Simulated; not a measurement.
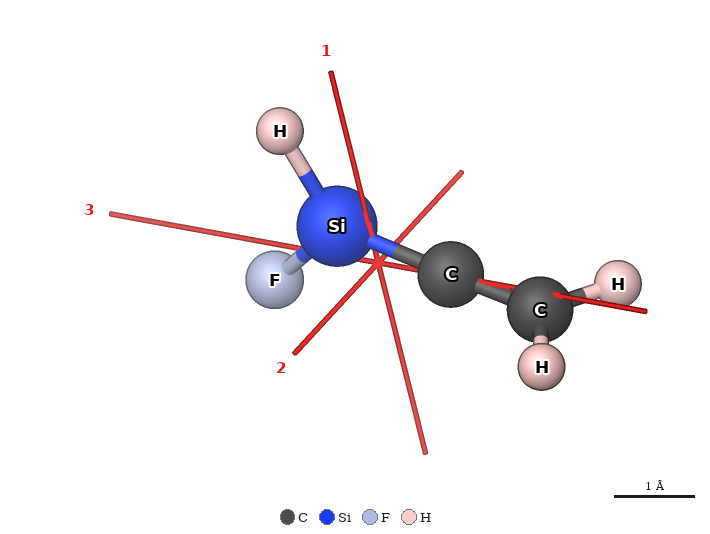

The three principal axes of inertia are drawn and numbered. Atoms fade into the background with distance from the viewer. The computed structure is the end point of a PBE0-D4/def2-TZVP optimisation. No frequency run is at hand to confirm it as a minimum. Masses are those of the most abundant isotopes; constants are for the rigid equilibrium geometry.

Question: Which line is the a axis (least moment of inertia), which b and which c?

Answer: a is line 3, b is line 1, c is line 2; the moments are 18.9, 164, 180 u Å².

Question: What kind of rotor is it, and what are its rotational constants in MHz?

Answer: An asymmetric top (Cs): A = 26715, B = 3080, C = 2814 MHz. Ray's parameter κ is −0.98, close to the prolate limit.

The PBE0-D4/def2-TZVP run behind this (7 atoms in its input) took 38 s of wall time on 2 threads of Arm Neoverse V1. The host was shared, and the program was a development build.
